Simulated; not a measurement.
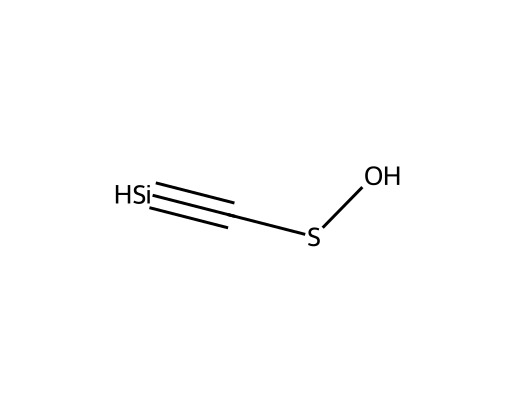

Simulated data, not a measurement (program: the program).

Transcribe the drawing into SMILES.

OSC#[SiH]

What is the molecular formula?

CH2OSSi.

An optimisation with PBE0-D4/def2-TZVP gave a structure of which point group?

C1.

Run time: the PBE0-D4/def2-TZVP relaxation behind this (6 atoms in its input) took 59 s (wall time) on 2 threads of Arm Neoverse V2. The host was shared with other jobs. The program was a development build.
